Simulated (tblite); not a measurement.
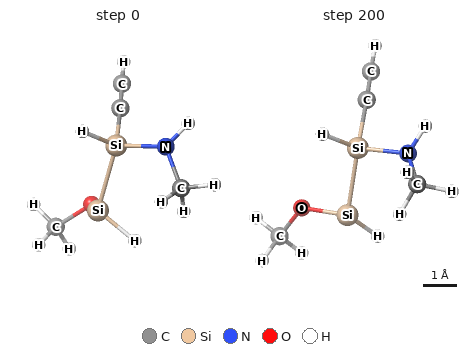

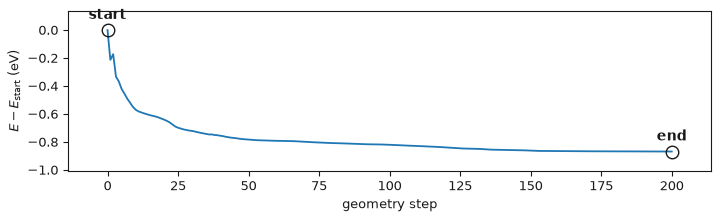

First and last geometry of a relaxation of C4H10NOSi2 (multiplicity 2), with the history of the run. The picture is a ball-and-stick view, seen from a free direction.

Theory: GFN2-xTB geometry optimisation, gas phase in tblite 0.8.0. 

**Read the history and describe the run.**

It converged. After 200 geometry steps the energy has fallen by 0.869 eV. The largest moves after the best rigid fit, 1.60 Å, are those of H atoms. Largest moves by element: H 1.60 Å, O 0.96 Å, Si 0.58 Å, C 0.57 Å, N 0.53 Å. Among the contacts that change: O–Si 1.733 → 1.640 Å, N–Si 1.778 → 1.729 Å, Si–Si 2.230 → 2.278 Å, C–Si 1.816 → 1.857 Å. Among the angles between lasting bonds that change: Si–O–C 112.7° → 129.3°, Si–Si–H 109.4° → 124.2°, C–Si–Si 108.0° → 121.1°. Among other motions, groups turn about C–O by about 75°, Si–Si by about 55°, O–Si by about 55°.

Run time: the GFN2-xTB geometry optimisation behind this (18 atoms in its input) took 1.8 s (wall time) on one thread of Arm Neoverse V1, with a peak memory of 0.18 GiB. The host was shared, so the time is rough.
